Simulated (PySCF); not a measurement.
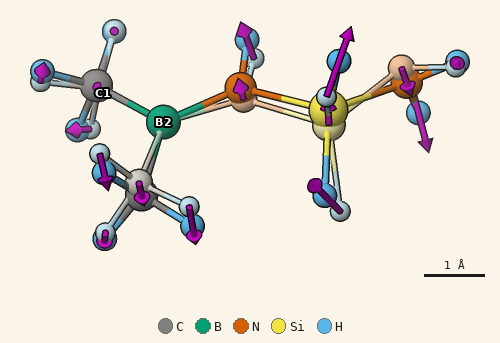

This is a relaxation of C2H11BN2Si. The starting structure is drawn faded, the final one solid; purple arrows show the displacements, magnified 2 times. The two geometries are superimposed by the best rigid fit.

The picture is a ball-and-stick view, seen from a free direction.

The start comes from GFN2-xTB.

Method: PySCF, PBE0-D3(BJ)/def2-SVP geometry optimisation, gas phase. 

### Which element moves most?

Hydrogen: up to 0.71 Å, against 0.30 Å for nitrogen.

### What did the optimiser do to the structure, and how much energy did it gain?

The atom that moves furthest after the best rigid fit is an H atom (0.71 Å). Largest moves by element: H 0.71 Å, N 0.30 Å, C 0.30 Å, Si 0.27 Å, B 0.02 Å. Near-neighbour distances that change, for instance: H–Si 1.463 → 1.496 Å, B–N 1.399 → 1.419 Å, C–H 1.089 → 1.105 Å, N–Si 1.739 → 1.751 Å. Bond angles that change, for instance: N–Si–N 102.7° → 106.9°, H–Si–H 111.4° → 108.3°, Si–N–H 118.6° → 120.9°. Among other motions, groups turn about N–Si by about 30°, B–C by about 20°, N–Si by about 20°. Over 16 geometry steps the energy falls by 0.138 eV. Largest force component: 0.8 eV/Å at the start, 0.0064 eV/Å at the end. The run took of the order of 4 core-minutes on a shared host.
